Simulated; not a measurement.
# Alloy of CdSe and ZnSe (30 of 32 Cd sites exchanged), 64 atoms

How does this alloy cell relax, and what gap do PBEsol, HSE06 and r²SCAN give?

All numbers are computed with an electronic-structure code (PAW, plane waves).

## (1) The system as built

64 atoms (2 Cd, 30 Zn, 32 Se); a = 11.320 Å, b = 11.320 Å, c = 11.320 Å, α = 90.00°, β = 90.00°, γ = 90.00°. All atoms were shaken off their sites by about 0.02 Å along each axis.

The runs, in order: (2) PBEsol cell relaxation at the single k point (¼, ¼, ¼), on 1 × NVIDIA GB200 with 8 threads of Arm Neoverse-V2; (3) HSE06 single point at the Γ point alone, on 1 × NVIDIA GB200 with 8 threads of Arm Neoverse-V2; (4) r²SCAN single point at the Γ point alone, on 1 × NVIDIA GB200 with 8 threads of Arm Neoverse-V2.

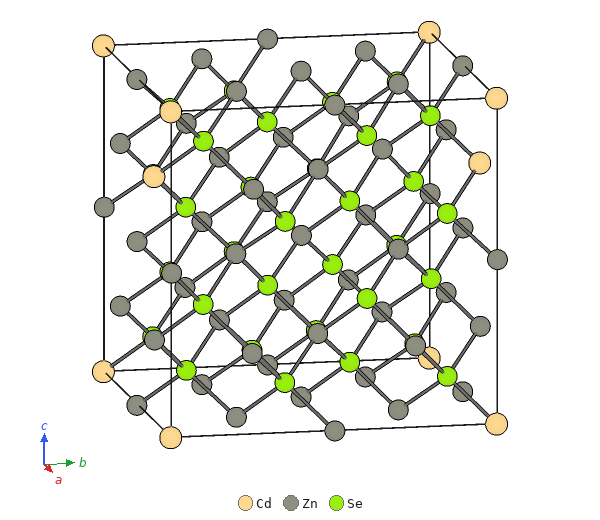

Start, viewed slightly off an axis; cadmium orange, zinc grey, selenium green. Atoms on faces are repeated.

## (2) PBEsol relaxation of the cell and the positions

in.yaml reads:

```yaml
crystal:
  lattice:
    - [11.320341, 0.000000, 0.000000]
    - [0.000000, 11.320341, 0.000000]
    - [0.000000, 0.000000, 11.320341]
  atoms:
    - { symbol: Cd, position: [0.999498, 0.998446, 0.998592] }
    - { symbol: Cd, position: [0.747596, 0.998782, 0.748787] }
    - { symbol: Zn, position: [0.998287, 0.001382, 0.503040] }
    - { symbol: Zn, position: [0.000741, 0.501983, 0.998583] }
    - { symbol: Zn, position: [0.005221, 0.500366, 0.500601] }
    - { symbol: Zn, position: [0.500749, 0.997525, 0.997002] }
    - { symbol: Zn, position: [0.500245, 0.998234, 0.499505] }
    - { symbol: Zn, position: [0.502275, 0.501212, 0.001784] }
    - { symbol: Zn, position: [0.500163, 0.502631, 0.497291] }
    - { symbol: Zn, position: [0.249764, 0.248850, 0.999178] }
    - { symbol: Zn, position: [0.251751, 0.248759, 0.499408] }
    - { symbol: Zn, position: [0.250022, 0.750480, 0.001857] }
    - { symbol: Zn, position: [0.253137, 0.751292, 0.499582] }
    - { symbol: Zn, position: [0.750772, 0.251407, 0.000634] }
    - { symbol: Zn, position: [0.752608, 0.249234, 0.502719] }
    - { symbol: Zn, position: [0.749291, 0.748560, 0.001997] }
    - { symbol: Zn, position: [0.753154, 0.747768, 0.496111] }
    - { symbol: Zn, position: [0.252449, 0.998064, 0.251308] }
    - { symbol: Zn, position: [0.251301, 0.998305, 0.750144] }
    - { symbol: Zn, position: [0.251670, 0.501068, 0.248253] }
    - { symbol: Zn, position: [0.250227, 0.498409, 0.747938] }
    - { symbol: Zn, position: [0.749001, 0.000300, 0.247811] }
    - { symbol: Zn, position: [0.752831, 0.500716, 0.247460] }
    - { symbol: Zn, position: [0.751480, 0.502272, 0.751288] }
    - { symbol: Zn, position: [0.002394, 0.247946, 0.247326] }
    - { symbol: Zn, position: [0.001894, 0.252258, 0.750866] }
    - { symbol: Zn, position: [0.000130, 0.749964, 0.249159] }
    - { symbol: Zn, position: [0.003706, 0.750488, 0.753379] }
    - { symbol: Zn, position: [0.501852, 0.250682, 0.248869] }
    - { symbol: Zn, position: [0.503284, 0.249867, 0.748419] }
    - { symbol: Zn, position: [0.496386, 0.750816, 0.251334] }
    - { symbol: Zn, position: [0.499826, 0.751280, 0.751678] }
    - { symbol: Se, position: [0.125156, 0.123416, 0.126419] }
    - { symbol: Se, position: [0.125632, 0.125082, 0.624373] }
    - { symbol: Se, position: [0.121853, 0.625982, 0.123529] }
    - { symbol: Se, position: [0.127778, 0.627893, 0.621652] }
    - { symbol: Se, position: [0.622722, 0.124413, 0.123697] }
    - { symbol: Se, position: [0.622362, 0.122524, 0.624635] }
    - { symbol: Se, position: [0.626327, 0.625067, 0.128866] }
    - { symbol: Se, position: [0.625150, 0.625635, 0.623235] }
    - { symbol: Se, position: [0.375620, 0.376734, 0.125303] }
    - { symbol: Se, position: [0.373468, 0.373970, 0.625377] }
    - { symbol: Se, position: [0.373286, 0.876267, 0.123556] }
    - { symbol: Se, position: [0.373464, 0.873175, 0.621852] }
    - { symbol: Se, position: [0.875556, 0.374200, 0.126927] }
    - { symbol: Se, position: [0.872812, 0.375836, 0.620982] }
    - { symbol: Se, position: [0.872612, 0.873490, 0.124540] }
    - { symbol: Se, position: [0.874757, 0.872732, 0.624995] }
    - { symbol: Se, position: [0.374832, 0.124599, 0.375550] }
    - { symbol: Se, position: [0.374689, 0.125024, 0.877445] }
    - { symbol: Se, position: [0.373230, 0.624383, 0.377250] }
    - { symbol: Se, position: [0.372405, 0.624280, 0.874801] }
    - { symbol: Se, position: [0.873310, 0.124036, 0.376616] }
    - { symbol: Se, position: [0.875154, 0.124588, 0.878357] }
    - { symbol: Se, position: [0.875193, 0.626591, 0.374466] }
    - { symbol: Se, position: [0.876607, 0.625847, 0.874843] }
    - { symbol: Se, position: [0.127000, 0.373140, 0.377466] }
    - { symbol: Se, position: [0.122922, 0.374094, 0.870047] }
    - { symbol: Se, position: [0.123736, 0.872541, 0.375172] }
    - { symbol: Se, position: [0.124613, 0.873844, 0.877158] }
    - { symbol: Se, position: [0.625204, 0.373100, 0.375340] }
    - { symbol: Se, position: [0.621891, 0.372418, 0.875596] }
    - { symbol: Se, position: [0.626444, 0.874615, 0.374524] }
    - { symbol: Se, position: [0.624249, 0.872838, 0.874441] }
  symmetry: { detect: false }
kpoints:
  mp_grid: { grid: [1, 1, 1], shift: [0.25, 0.25, 0.25] }
hamiltonian:
  xc: pbesol
scf:
  occupations: { method: fermi_dirac, width: 0.01 }
relax:
  f_tol: 0.03
  max_steps: 80
  escape_saddle: false
  adjacent_minimum: "off"
  cell: { fix: [shape] }
output:
  forces: true
  eigenvalues: true
  populations: true
```

On the command line:

```console
> dft run in.yaml --threads 8 --pin off --max-ram 118750MiB --runs-dir r --events-out ev --progress --plain --backend cuda --devices 0, --max-vram 170GiB
```

The log of this run was not kept. Its report gave:

```csv
item,value
plane waves,28353
k points,1
bands,548
electrons,912
SCF iterations of the last step,5
free energy (eV),-288412.2508
E at zero smearing (eV),-288412.2508
Fermi energy (eV),7.969
largest force (eV/Å),0.031 on atom 47
pressure (GPa),0.00
```

Run time: 6.2 s. Hardware: 1 × NVIDIA GB200 with 8 threads of Arm Neoverse-V2, shared host; peak host memory 2.1 GiB.

Step by step (solves on a freshly chosen basis count as rows, and their energies jump a little):

| accepted step | energy change (eV) | largest force component (eV/Å) | SCF cycles | pressure (GPa) |
| --- | --- | --- | --- | --- |
| 1 | 0.000 | 1.793 | 10 | 0.37 |
| 2 | -0.997 | 0.166 | 8 | -0.18 |
| 3 | -1.047 | 0.037 | 7 | 0.06 |
| 4 | -1.047 | 0.040 | 7 | 0.01 |
| 5 | -1.049 | 0.025 | 7 | 0.00 |
| 6 | -1.049 | 0.025 | 5 | 0.00 |

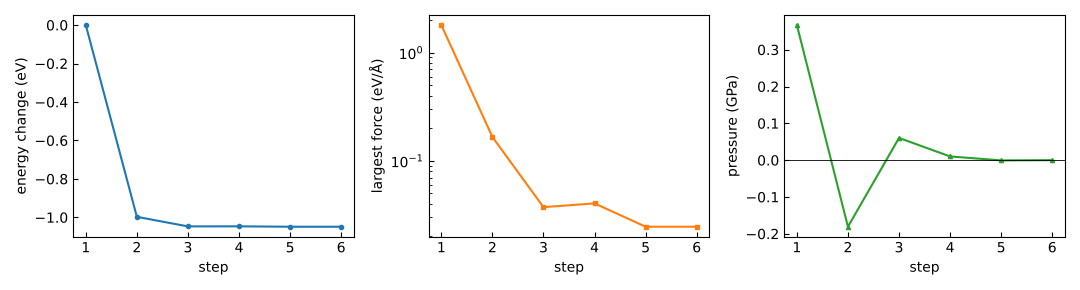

Energy, largest force component and pressure along the relaxation.

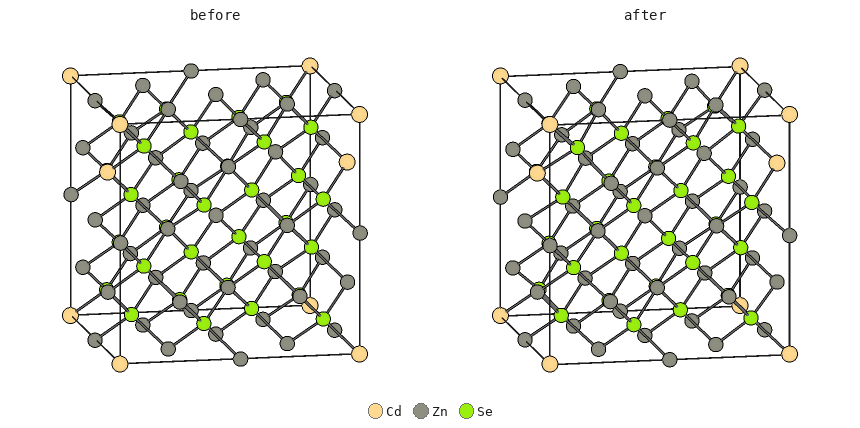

Before and after, at one scale.

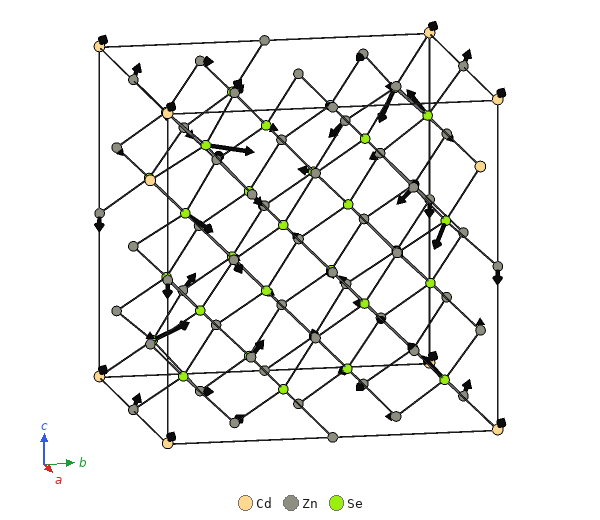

The relaxed cell; black arrows show the larger shifts of the atoms, drawn 9 times longer.

|  | before | after | change |
| --- | --- | --- | --- |
| a (Å) | 11.320 | 11.322 | +0.02 % |
| b (Å) | 11.320 | 11.322 | +0.02 % |
| c (Å) | 11.320 | 11.322 | +0.02 % |
| volume (Å³/atom) | 22.667 | 22.679 | +0.05 % |

Bond lengths by pair after relaxation (within a distance cut, which drops stretched bonds):

```csv
pair,count,mean (Å),spread (Å),least,most
Cd–Se,8,2.596,0.006,2.585,2.601
Se–Zn,120,2.442,0.007,2.422,2.454
```

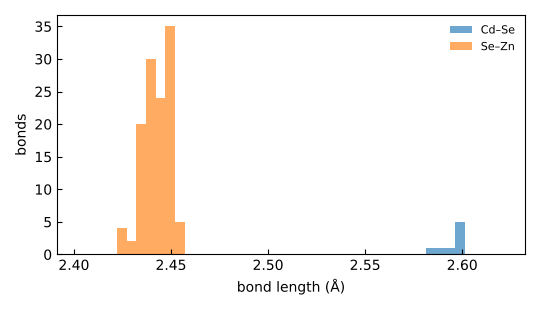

Spread of the bond lengths.

Spacing of the frontier levels at the single k point (¼, ¼, ¼): 2.32 eV (6.804 to 9.127 eV).

## (3) HSE06 single point

in.yaml reads:

```yaml
crystal:
  lattice:
    - [11.322274, 0.000000, 0.000000]
    - [0.000000, 11.322274, 0.000000]
    - [0.000000, 0.000000, 11.322274]
  atoms:
    - { symbol: Cd, position: [0.003523, 0.999412, 0.003401] }
    - { symbol: Cd, position: [0.749049, 0.999369, 0.748837] }
    - { symbol: Zn, position: [0.002646, 0.999968, 0.497501] }
    - { symbol: Zn, position: [0.000441, 0.500108, 0.000072] }
    - { symbol: Zn, position: [0.000556, 0.499594, 0.499769] }
    - { symbol: Zn, position: [0.497871, 0.999915, 0.002260] }
    - { symbol: Zn, position: [0.498505, 0.999643, 0.498116] }
    - { symbol: Zn, position: [0.500163, 0.499582, 0.000126] }
    - { symbol: Zn, position: [0.500060, 0.500003, 0.499683] }
    - { symbol: Zn, position: [0.253094, 0.252595, 0.999434] }
    - { symbol: Zn, position: [0.250262, 0.249979, 0.499945] }
    - { symbol: Zn, position: [0.252487, 0.747151, 0.000130] }
    - { symbol: Zn, position: [0.250636, 0.749691, 0.499451] }
    - { symbol: Zn, position: [0.747449, 0.254976, 0.002715] }
    - { symbol: Zn, position: [0.750207, 0.252152, 0.497430] }
    - { symbol: Zn, position: [0.747747, 0.744610, 0.001926] }
    - { symbol: Zn, position: [0.749648, 0.747341, 0.497787] }
    - { symbol: Zn, position: [0.252871, 0.999596, 0.252517] }
    - { symbol: Zn, position: [0.252467, 0.000042, 0.747496] }
    - { symbol: Zn, position: [0.250352, 0.500049, 0.249979] }
    - { symbol: Zn, position: [0.250656, 0.499710, 0.749712] }
    - { symbol: Zn, position: [0.747919, 0.999976, 0.252061] }
    - { symbol: Zn, position: [0.750108, 0.499710, 0.250254] }
    - { symbol: Zn, position: [0.750061, 0.499908, 0.749680] }
    - { symbol: Zn, position: [0.999802, 0.252581, 0.252713] }
    - { symbol: Zn, position: [0.003108, 0.255149, 0.747016] }
    - { symbol: Zn, position: [0.000377, 0.747210, 0.252202] }
    - { symbol: Zn, position: [0.002178, 0.744656, 0.747480] }
    - { symbol: Zn, position: [0.500333, 0.250027, 0.249896] }
    - { symbol: Zn, position: [0.497808, 0.252211, 0.749841] }
    - { symbol: Zn, position: [0.499751, 0.749703, 0.250356] }
    - { symbol: Zn, position: [0.498114, 0.747403, 0.749347] }
    - { symbol: Se, position: [0.134548, 0.133572, 0.134030] }
    - { symbol: Se, position: [0.125108, 0.124792, 0.624405] }
    - { symbol: Se, position: [0.125130, 0.624502, 0.124847] }
    - { symbol: Se, position: [0.127107, 0.622159, 0.622797] }
    - { symbol: Se, position: [0.624774, 0.124745, 0.124735] }
    - { symbol: Se, position: [0.617133, 0.132698, 0.616754] }
    - { symbol: Se, position: [0.623054, 0.622108, 0.126805] }
    - { symbol: Se, position: [0.624770, 0.624385, 0.624474] }
    - { symbol: Se, position: [0.376188, 0.375869, 0.125416] }
    - { symbol: Se, position: [0.373896, 0.375823, 0.623962] }
    - { symbol: Se, position: [0.373775, 0.873885, 0.125921] }
    - { symbol: Se, position: [0.376118, 0.874017, 0.623386] }
    - { symbol: Se, position: [0.875498, 0.376161, 0.126075] }
    - { symbol: Se, position: [0.874474, 0.376002, 0.623114] }
    - { symbol: Se, position: [0.867561, 0.866462, 0.132114] }
    - { symbol: Se, position: [0.882549, 0.866824, 0.617070] }
    - { symbol: Se, position: [0.375453, 0.125732, 0.375055] }
    - { symbol: Se, position: [0.375020, 0.124646, 0.874520] }
    - { symbol: Se, position: [0.374938, 0.624475, 0.374638] }
    - { symbol: Se, position: [0.375305, 0.622182, 0.874679] }
    - { symbol: Se, position: [0.874898, 0.124628, 0.374612] }
    - { symbol: Se, position: [0.876114, 0.140569, 0.875516] }
    - { symbol: Se, position: [0.875003, 0.622154, 0.374996] }
    - { symbol: Se, position: [0.874919, 0.624205, 0.874611] }
    - { symbol: Se, position: [0.125804, 0.375821, 0.375783] }
    - { symbol: Se, position: [0.126500, 0.376222, 0.875133] }
    - { symbol: Se, position: [0.126294, 0.873892, 0.373420] }
    - { symbol: Se, position: [0.132474, 0.866635, 0.867273] }
    - { symbol: Se, position: [0.624343, 0.375834, 0.373521] }
    - { symbol: Se, position: [0.623562, 0.375938, 0.874127] }
    - { symbol: Se, position: [0.623779, 0.874005, 0.375749] }
    - { symbol: Se, position: [0.617401, 0.866740, 0.882240] }
kpoints:
  mp_grid: { grid: [1, 1, 1] }
hamiltonian:
  xc: hse06
scf:
  occupations: { method: fermi_dirac, width: 0.01 }
output:
  forces: true
  eigenvalues: true
  populations: true
  eigenstates: { kpoints: [[0, 0, 0]], e_range: [-6.0, 6.0], localisation: true }
```

On the command line:

```console
> dft run in.yaml --threads 8 --pin off --max-ram 118750MiB --runs-dir r --events-out ev --progress --plain --backend cuda --devices 0, --max-vram 170GiB
```

Only the run's report was kept, not its log:

| item | value |
| --- | --- |
| plane waves | 28353 |
| k points | 1 |
| bands | 548 |
| electrons | 912 |
| SCF iterations | 20 |
| outer exchange loops | 3 |
| free energy (eV) | -291193.2706 |
| E at zero smearing (eV) | -291193.2706 |
| Fermi energy (eV) | 7.677 |
| largest force (eV/Å) | 0.057 on atom 47 |

Wall time 35 s (1 × NVIDIA GB200 with 8 threads of Arm Neoverse-V2, shared host); peak host memory 5.5 GiB.

At the Γ point alone the filled levels end at 6.460 eV and the empty ones begin at 8.886 eV, a spacing of 2.43 eV.

The states next to the gap (eigenstates.tsv), from the top filled level:

```csv
level (eV),spin,filling,atoms sharing it,main element,its share,largest atom
-0.01,both,2.00,46.3,Se,0.80,–
0.00,both,2.00,46.8,Se,0.80,–
0.00,both,2.00,45.4,Se,0.80,–
2.43,both,0.00,60.4,Zn,0.58,–
```

Forces by HSE06 reach 0.06 eV/Å at most on these atoms (on Se47).

[end of part 1 of 2]
